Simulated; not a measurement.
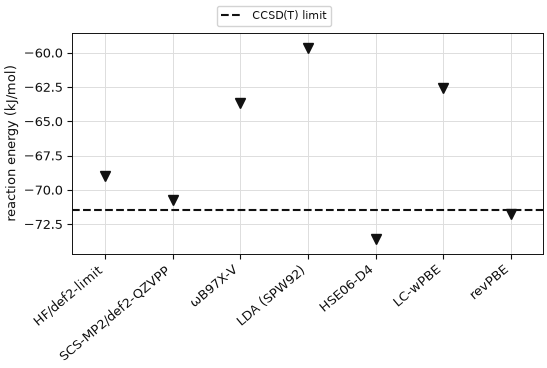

Electronic reaction energy of C₂H₆AlN ([NH2][Al]1[CH2][CH2]1) + HI (I) → C₂H₄AlI ([I][Al]1[CH2][CH2]1) + NH₃ (N) (SMILES in brackets) at several levels (functionals in def2-TZVPP unless a basis is named), isolated molecules at PBE0-D4 triple-zeta geometries, minima by their frequencies, no zero-point or thermal terms. The line is frozen-core CCSD(T) at the basis limit (MP2 extrapolated from triple and quadruple zeta, plus CCSD(T) less MP2 in a smaller set). No dispersion term is added to LC-wPBE and revPBE. The distance of SCS-MP2/def2-QZVPP to the limit includes basis error. Core potentials past Kr. The limit lies 4.4 kJ/mol from CCSD(T)/def2-TZVPP, so the line itself is uncertain by a part of that.

What range do the values span, the line included?

Answer. From −73.5 kJ/mol (HSE06-D4) to −59.7 kJ/mol (LDA (SPW92)).

Which level comes closest to the line (CCSD(T) limit), and which misses most?

Answer. Closest revPBE (−71.7 kJ/mol), against −71.5 kJ/mol; farthest LDA (SPW92) (−59.7 kJ/mol).

Note: outer-core shells are correlated without core-valence functions, which makes the correlated values less sure; spin-orbit coupling is left out, and with I it can shift these values.
